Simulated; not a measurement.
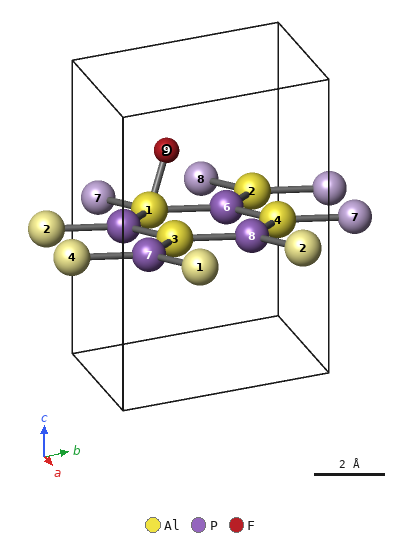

The structure as given in the input (ball-and-stick view of the cell of the calculation, with the vacuum cut short, seen slightly off an axis; neighbours outside the cell are drawn fainter; atoms are numbered from 1 in the order of the input).

## Single-point calculation of Al4P4F

- system: Al4P4F (slab, 9 atoms in the cell)
- method: DFT, PBE, dispersion d3bj, plane waves, PAW, PAW set soft_1

**Input**
```yaml
crystal:
  lattice:
    - [7.8526127761, -1.0e-10, 0.0]
    - [-3.926306388, 6.8005621502, 0.0]
    - [0.0, 0.0, 15.5087561536]
  atoms:
    - { symbol: Al, position: [0.1666666667, 0.3333333333, 0.2584834086] }
    - { symbol: Al, position: [0.1666666667, 0.8333333333, 0.2584834086] }
    - { symbol: Al, position: [0.6666666667, 0.3333333333, 0.2584834086] }
    - { symbol: Al, position: [0.6666666667, 0.8333333333, 0.2584834086] }
    - { symbol: P, position: [0.3333333333, 0.1666666667, 0.2579188144] }
    - { symbol: P, position: [0.3333333333, 0.6666666667, 0.2579188144] }
    - { symbol: P, position: [0.8333333333, 0.1666666667, 0.2579188144] }
    - { symbol: P, position: [0.8333333333, 0.6666666667, 0.2579188144] }
    - { symbol: F, position: [0.1666666667, 0.4166666667, 0.3661406215], spin: 1.0 }
basis:
  ecutwfc: 420
  ecutrho_ratio: 0
kpoints:
  mp_grid: { grid: [6, 6, 1] }
hamiltonian:
  xc: pbe
  pseudopotentials: { kind: paw, paw: { folder: soft_1 } }
  dispersion: d3bj
scf:
  occupations: { method: gaussian, width: 0.05 }
  max_iter: 60
output:
  forces: true
  eigenvalues: true
magnetization:
  spin_polarized: true
efield:
  axis: 3
  dipole_correction: true
  ramp_width: 0.04
```

Run on 1 thread of Intel Xeon @ 2.50GHz (Skylake/Cascade Lake), 64 GiB of memory available, shared host.

Launch command:
```bash
dft run input.yaml --threads 1 --pin off --max-ram 3072MiB --backend cpu --events-out ev --progress --plain --runs-dir out
```

**The program's output**
```
Error: invalid value for `basis.ecutrho_ratio`: must be in [1, 1024]; got 0
```

**Outcome**

| quantity | value |
| --- | --- |
| outcome | refused by the program |

The input was spoiled on purpose: a density cutoff under the waves' (`basis.ecutrho_ratio`). The density grid cannot represent the products of the waves. The program refused the input: “invalid value for `basis.ecutrho_ratio`: must be in [1, 1024]; got 0”

Cost: the run behind this (9 atoms in its input) lasted 0.1 s of wall time on one thread of Intel Xeon Platinum 8259CL (Skylake/Cascade Lake). The machine was shared with other jobs. The program was a development build.
